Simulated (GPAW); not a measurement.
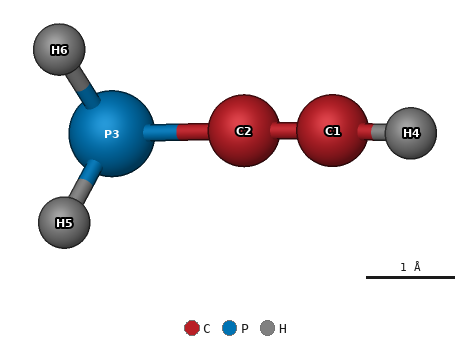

Figure 1. The structure as given in the input (ball-and-stick view, seen at a tilt; atoms are numbered from 1 in the order of the input). Bond lengths as drawn: C–C 1.18 Å, C–H 1.07 Å, C–P 1.80 Å and H–P 1.36 to 1.37 Å.

Geometry relaxation, with input and output: C2H3P (part 1 of 5)

- system: C2H3P (ethynylphosphane)
- method: OLYP/dzp, RKS, dispersion D3(0), scalar-relativistic datasets (GPAW 26.7.0)

The atoms were displaced at random from an optimised geometry.

The input (C2H3P_relax.py):
```python
from ase.calculators.mixing import SumCalculator
from ase.io import read, write
from ase.optimize import LBFGSLineSearch
from dftd3.ase import DFTD3
from gpaw import GPAW, setup_paths
from gpaw.atom.configurations import parameters
from gpaw.atom.generator import Generator
from gpaw.utilities.adjust_cell import adjust_cell

mol = read('C2H3P.xyz')
adjust_cell(mol, 5.0, h=0.3)

for symbol in ['C', 'H', 'P']:
    Generator(symbol, xcname='GGA_X_OPTX+GGA_C_LYP', scalarrel=True, nofiles=True, txt=None).run(**parameters[symbol])
setup_paths.insert(0, '.')

gpaw_calc = GPAW(mode='lcao',
                 basis='dzp',
                 h=0.3,
                 xc='GGA_X_OPTX+GGA_C_LYP',
                 occupations={'name': 'fermi-dirac', 'width': 0.2},
                 maxiter=60,
                 symmetry='off',
                 txt='-')
mol.calc = SumCalculator([DFTD3(method='OLYP', damping='d3zero'), gpaw_calc])

opt = LBFGSLineSearch(mol, trajectory='C2H3P.traj')
converged = opt.run(fmax=0.01, steps=60)
print('Converged:', converged)
print(f'Final energy: {mol.get_potential_energy():.5f} eV')
print(f'r(H5-P2)                {mol.get_distance(5, 2):.4f} Ang')
print(f'r(H4-P2)                {mol.get_distance(4, 2):.4f} Ang')
write('relaxed.xyz', mol)
```

File C2H3P.xyz:
```
6

C     -1.306637    -0.864593    -0.094704
C     -0.240355    -0.394372     0.066002
P      1.415058     0.260026     0.298709
H     -2.288789    -1.251945    -0.287518
H      1.416833     0.906756    -0.908255
H      0.982933     1.357906     0.970522
```

Run as:
```bash
python3 -u C2H3P_relax.py | tee C2H3P_relax.out
```

Output:
```
__  _  _
 | _ |_)|_||  |
 |__||  | ||/\| - 26.7.0

units:  Angstrom and eV
cores:  1
OpenMP: False

Versions:
  Python: 3.12.14
  ASE:    3.29.0
  Numpy:  2.5.5
  Scipy:  1.18.1
  Libxc:  7.0.0

        _gpaw.cpython-312-x86_64-linux-gnu.so

Input parameters:
  mode=LCAO(),
  basis={'default': 'dzp'},
  h=0.3,
  maxiter=60,
  occupations=Occupations(name='fermi-dirac', width=0.2),
  symmetry=Symmetry(point_group=False, time_reversal=False),
  xc=XC(name='GGA_X_OPTX+GGA_C_LYP')
         .----------------------------------.
        /|                                  |
       / |                                  |
      /  |                                  |
     /   |                                  |
    /    |                                  |
   /     |                                  |
  /      |                                  |
 *       |                                  |
 |       |                                  |
 |       |                 H                |
 |       |                 P                |
 |       |          C  C    H               |
 |       |       H                          |
 |       |                                  |
 |       .----------------------------------.
 |      /                                  /
 |     /                                  /
 |    /                                  /
 |   /                                  /
 |  /                                  /
 | /                                  /
 |/                                  /
 *----------------------------------*

Atoms  # Å, Bohr magnetons
|   | symbol |        x |        y |        z |    initial magnetic moments |
|---|--------|----------|----------|----------|-----------------------------|
| 0 |      C | 6.329341 | 5.682427 | 5.874163 | ( 0.0000,  0.0000,  0.0000) |
| 1 |      C | 7.395623 | 6.152648 | 6.034869 | ( 0.0000,  0.0000,  0.0000) |
| 2 |      P | 9.051036 | 6.807046 | 6.267576 | ( 0.0000,  0.0000,  0.0000) |
| 3 |      H | 5.347189 | 5.295075 | 5.681349 | ( 0.0000,  0.0000,  0.0000) |
| 4 |      H | 9.052811 | 7.453775 | 5.060612 | ( 0.0000,  0.0000,  0.0000) |
| 5 |      H | 8.618911 | 7.904926 | 6.939389 | ( 0.0000,  0.0000,  0.0000) |

Unit cell  # Å
| periodic |         x |         y |         z |   lengths |    angles |
|----------|-----------|-----------|-----------|-----------|-----------|
|       no | 14.400000 |  0.000000 |  0.000000 | 14.400000 | 90.000000 |
|       no |  0.000000 | 13.200000 |  0.000000 | 13.200000 | 90.000000 |
|       no |  0.000000 |  0.000000 | 12.000000 | 12.000000 | 90.000000 |

Number of symmetries: 1
Symmetry operations  # r_c * U_cc + t_c -> r_c
|   | kind |            matrix            |
|---|------|------------------------------|
| 0 |  E   |  1, 0, 0,  0, 1, 0,  0, 0, 1 |

BZ-sampling:
  Number of BZ points: 1
  Number of IBZ points: 1

  Monkhorst-Pack size: [1, 1, 1]
  Monkhorst-Pack shift: [0, 0, 0]

K-points  # in reciprocal-cell coordinates
|   |                                coordinates |     weight |
|---|--------------------------------------------|------------|
| 0 | (  0.00000000,   0.00000000,   0.00000000) | 1.00000000 |

basis functions: 54
Spin-components: 1 (collinear spins)
Bands:           14
Projectors:      24
Spin-degeneracy: 2
Datatype:        <class 'float'>

  Storage: CPU
  Wave functions: 6_048 bytes (6_048 per core)

Parallelization:
  kpt:    1
  domain: 1
  band:   1

Density:
  Valence electrons: 16.0
  Components: 1
  Grid points: [48 44 40]
  Charge: 0.0  # |e|

Potential:
  Grid points: [48 44 40]

species:
  C:
    name:    Carbon
    Z:       6.0
    valence: 4
    core:    2
    charge:  0.0  # [|e|]
    file:    C.GGA_X_OPTX+GGA_C_LYP
    compensation charges:
      type: gauss
      rc: 0.20  # [Å]
      lmax: 2
    cutoffs:
      filter: 1.14  # [Å]
      core: 1.14  # [Å]
    projectors
    | kind |    occ | energy [eV] | rcut [Å] |
    |------|--------|-------------|----------|
    |   2s |  2.000 |     -13.806 |    0.635 |
    |   2p |  2.000 |      -5.153 |    0.635 |
    |    s |        |      13.405 |    0.635 |
    |    p |        |      22.059 |    0.635 |
    |    d |        |       0.000 |    0.635 |

    LCAO basis set for C:
      Name: dzp
      File: C.dzp.basis.gz
      Number of radial functions: 5
      Number of spherical harmonics: 13
        l=0, rc=5.5469 Bohr: 2s-sz confined orbital
        l=1, rc=6.6719 Bohr: 2p-sz confined orbital
        l=0, rc=3.0312 Bohr: 2s-dz split-valence wave
        l=1, rc=3.7500 Bohr: 2p-dz split-valence wave
        l=2, rc=6.6719 Bohr: d-type Gaussian polarization
      Number of RI-basis functions 0

  P:
    name:    Phosphorus
    Z:       15.0
    valence: 5
    core:    10
    charge:  0.0  # [|e|]
    file:    P.GGA_X_OPTX+GGA_C_LYP
    compensation charges:
      type: gauss
      rc: 0.30  # [Å]
      lmax: 2
    cutoffs:
      filter: 1.69  # [Å]
      core: 1.81  # [Å]
    projectors
    | kind |    occ | energy [eV] | rcut [Å] |
    |------|--------|-------------|----------|
    |   3s |  2.000 |     -13.857 |    0.953 |
    |   3p |  3.000 |      -5.382 |    0.953 |
    |    s |        |      13.354 |    0.953 |
    |    p |        |      21.830 |    0.953 |
    |    d |        |       0.000 |    0.953 |

    LCAO basis set for P:
      Name: dzp
      File: P.dzp.basis.gz
      Number of radial functions: 5
      Number of spherical harmonics: 13
        l=0, rc=6.0938 Bohr: 3s-sz confined orbital
        l=1, rc=7.7031 Bohr: 3p-sz confined orbital
        l=0, rc=3.4375 Bohr: 3s-dz split-valence wave
        l=1, rc=4.4688 Bohr: 3p-dz split-valence wave
        l=2, rc=7.7031 Bohr: d-type Gaussian polarization
      Number of RI-basis functions 0

  H:
    name:    Hydrogen
    Z:       1.0
    valence: 1
    core:    0
    charge:  0.0  # [|e|]
    file:    H.GGA_X_OPTX+GGA_C_LYP
    compensation charges:
      type: gauss
      rc: 0.15  # [Å]
      lmax: 2
    cutoffs:
      filter: 0.85  # [Å]
      core: 0.53  # [Å]
    projectors
    | kind |    occ | energy [eV] | rcut [Å] |
    |------|--------|-------------|----------|
    |   1s |  1.000 |      -6.487 |    0.476 |
    |    s |        |      20.724 |    0.476 |
    |    p |        |       0.000 |    0.476 |

    LCAO basis set for H:
      Name: dzp
      File: H.dzp.basis.gz
      Number of radial functions: 3
      Number of spherical harmonics: 5
        l=0, rc=6.4219 Bohr: 1s-sz confined orbital
        l=0, rc=3.6094 Bohr: 1s-dz split-valence wave
        l=1, rc=6.4219 Bohr: p-type Gaussian polarization
      Number of RI-basis functions 0

Reference energy: -11403.227678  # eV

eigensolver:
  <gpaw.new.lcao.eigensolver.LCAOEigensolver object at 0x78b7aa333aa0>
density mixing:
  MSR1-Mixer
  Pratt-step length: 0.05
  Maximum mixing coefficient: 0.75
  Old densities: 10
  SVD Regularization: 0.005
  Good broyden scale: 1.0
  Trust region scale: 1.0
  Backstep threshold: 4.0
  History deletion threshold: 6.0
  Fourier metric: weight=20.0, sigma=0.015

occupation numbers:
  Fermi-Dirac:
    width: 0.2000  # eV

FastPoissonSolver using
    Stencil: 6*3+1=19 point O(h^6) finite-difference Laplacian
    FFT axes: []
    FST axes: [np.int64(2), np.int64(1), np.int64(0)]

xc functional:
  name: GGA_X_OPTX+GGA_C_LYP with 2 nearest neighbor stencil
interpolation: tri-quintic # 5. degree polynomial

         .----------------------------------.
        /|                                  |
       / |                                  |
      /  |                                  |
     /   |                                  |
    /    |                                  |
   /     |                                  |
  /      |                                  |
 *       |                                  |
 |       |                                  |
 |       |                 H                |
 |       |                 P                |
 |       |          C  C    H               |
 |       |       H                          |
 |       |                                  |
 |       .----------------------------------.
 |      /                                  /
 |     /                                  /
 |    /                                  /
 |   /                                  /
 |  /                                  /
 | /                                  /
 |/                                  /
 *----------------------------------*

Atoms  # Å, Bohr magnetons
|   | symbol |        x |        y |        z |    initial magnetic moments |
|---|--------|----------|----------|----------|-----------------------------|
| 0 |      C | 6.329341 | 5.682427 | 5.874163 | ( 0.0000,  0.0000,  0.0000) |
| 1 |      C | 7.395623 | 6.152648 | 6.034869 | ( 0.0000,  0.0000,  0.0000) |
| 2 |      P | 9.051036 | 6.807046 | 6.267576 | ( 0.0000,  0.0000,  0.0000) |
| 3 |      H | 5.347189 | 5.295075 | 5.681349 | ( 0.0000,  0.0000,  0.0000) |
| 4 |      H | 9.052811 | 7.453775 | 5.060612 | ( 0.0000,  0.0000,  0.0000) |
| 5 |      H | 8.618911 | 7.904926 | 6.939389 | ( 0.0000,  0.0000,  0.0000) |

Unit cell  # Å
| periodic |         x |         y |         z |   lengths |    angles |
|----------|-----------|-----------|-----------|-----------|-----------|
|       no | 14.400000 |  0.000000 |  0.000000 | 14.400000 | 90.000000 |
|       no |  0.000000 | 13.200000 |  0.000000 | 13.200000 | 90.000000 |
|       no |  0.000000 |  0.000000 | 12.000000 | 12.000000 | 90.000000 |

Number of symmetries: 1
Symmetry operations  # r_c * U_cc + t_c -> r_c
|   | kind |            matrix            |
|---|------|------------------------------|
| 0 |  E   |  1, 0, 0,  0, 1, 0,  0, 0, 1 |

BZ-sampling:
  Number of BZ points: 1
  Number of IBZ points: 1

  Monkhorst-Pack size: [1, 1, 1]
  Monkhorst-Pack shift: [0, 0, 0]

K-points  # in reciprocal-cell coordinates
|   |                                coordinates |     weight |
|---|--------------------------------------------|------------|
| 0 | (  0.00000000,   0.00000000,   0.00000000) | 1.00000000 |

basis functions: 54
Spin-components: 1 (collinear spins)
Bands:           14
Projectors:      24
Spin-degeneracy: 2
Datatype:        <class 'float'>

  Storage: CPU
  Wave functions: 6_048 bytes (6_048 per core)

Parallelization:
  kpt:    1
  domain: 1
  band:   1

Density:
  Valence electrons: 16.0
  Components: 1
  Grid points: [48 44 40]
  Charge: 0.0  # |e|

Potential:
  Grid points: [48 44 40]

species:
  C:
    name:    Carbon
    Z:       6.0
    valence: 4
    core:    2
    charge:  0.0  # [|e|]
    file:    C.GGA_X_OPTX+GGA_C_LYP
    compensation charges:
      type: gauss
      rc: 0.20  # [Å]
      lmax: 2
    cutoffs:
      filter: 1.14  # [Å]
      core: 1.14  # [Å]
    projectors
    | kind |    occ | energy [eV] | rcut [Å] |
    |------|--------|-------------|----------|
    |   2s |  2.000 |     -13.806 |    0.635 |
    |   2p |  2.000 |      -5.153 |    0.635 |
    |    s |        |      13.405 |    0.635 |
    |    p |        |      22.059 |    0.635 |
    |    d |        |       0.000 |    0.635 |

    LCAO basis set for C:
      Name: dzp
      File: C.dzp.basis.gz
      Number of radial functions: 5
      Number of spherical harmonics: 13
        l=0, rc=5.5469 Bohr: 2s-sz confined orbital
        l=1, rc=6.6719 Bohr: 2p-sz confined orbital
        l=0, rc=3.0312 Bohr: 2s-dz split-valence wave
        l=1, rc=3.7500 Bohr: 2p-dz split-valence wave
        l=2, rc=6.6719 Bohr: d-type Gaussian polarization
      Number of RI-basis functions 0

  P:
    name:    Phosphorus
    Z:       15.0
    valence: 5
    core:    10
    charge:  0.0  # [|e|]
    file:    P.GGA_X_OPTX+GGA_C_LYP
    compensation charges:
      type: gauss
      rc: 0.30  # [Å]
      lmax: 2
    cutoffs:
      filter: 1.69  # [Å]
      core: 1.81  # [Å]
    projectors
    | kind |    occ | energy [eV] | rcut [Å] |
    |------|--------|-------------|----------|
    |   3s |  2.000 |     -13.857 |    0.953 |
    |   3p |  3.000 |      -5.382 |    0.953 |
    |    s |        |      13.354 |    0.953 |
    |    p |        |      21.830 |    0.953 |
    |    d |        |       0.000 |    0.953 |

    LCAO basis set for P:
      Name: dzp
      File: P.dzp.basis.gz
      Number of radial functions: 5
      Number of spherical harmonics: 13
        l=0, rc=6.0938 Bohr: 3s-sz confined orbital
        l=1, rc=7.7031 Bohr: 3p-sz confined orbital
        l=0, rc=3.4375 Bohr: 3s-dz split-valence wave
        l=1, rc=4.4688 Bohr: 3p-dz split-valence wave
        l=2, rc=7.7031 Bohr: d-type Gaussian polarization
      Number of RI-basis functions 0

  H:
    name:    Hydrogen
    Z:       1.0
    valence: 1
    core:    0
    charge:  0.0  # [|e|]
    file:    H.GGA_X_OPTX+GGA_C_LYP
    compensation charges:
      type: gauss
      rc: 0.15  # [Å]
      lmax: 2
    cutoffs:
      filter: 0.85  # [Å]
      core: 0.53  # [Å]
    projectors
    | kind |    occ | energy [eV] | rcut [Å] |
    |------|--------|-------------|----------|
    |   1s |  1.000 |      -6.487 |    0.476 |
    |    s |        |      20.724 |    0.476 |
    |    p |        |       0.000 |    0.476 |

    LCAO basis set for H:
      Name: dzp
      File: H.dzp.basis.gz
      Number of radial functions: 3
      Number of spherical harmonics: 5
        l=0, rc=6.4219 Bohr: 1s-sz confined orbital
        l=0, rc=3.6094 Bohr: 1s-dz split-valence wave
        l=1, rc=6.4219 Bohr: p-type Gaussian polarization
      Number of RI-basis functions 0

Reference energy: -11403.227678  # eV

eigensolver:
  <gpaw.new.lcao.eigensolver.LCAOEigensolver object at 0x78b7a842b440>
density mixing:
  MSR1-Mixer
  Pratt-step length: 0.05
  Maximum mixing coefficient: 0.75
  Old densities: 10
  SVD Regularization: 0.005
  Good broyden scale: 1.0
  Trust region scale: 1.0
  Backstep threshold: 4.0
  History deletion threshold: 6.0
  Fourier metric: weight=20.0, sigma=0.015

occupation numbers:
  Fermi-Dirac:
    width: 0.2000  # eV

FastPoissonSolver using
    Stencil: 6*3+1=19 point O(h^6) finite-difference Laplacian
    FFT axes: []
    FST axes: [np.int64(2), np.int64(1), np.int64(0)]

xc functional:
  name: GGA_X_OPTX+GGA_C_LYP with 2 nearest neighbor stencil
interpolation: tri-quintic # 5. degree polynomial

Initialization done in: 4.562 s

convergence criteria:
- Maximum [total energy] change in last 3 cyles: 0.0005 eV / valence electron
- Maximum integral of absolute [dens]ity change: 0.0001 electrons / valence electron
- Maximum integral of absolute [eigenst]ate change: 4e-08 eV^2 / valence electron
maximum number of iterations: 60
```

Timing: the GPAW run behind this (6 atoms in its input) took 62 s (wall time) on one thread of Intel Xeon Platinum 8259CL (Skylake/Cascade Lake). The host was shared with other jobs.
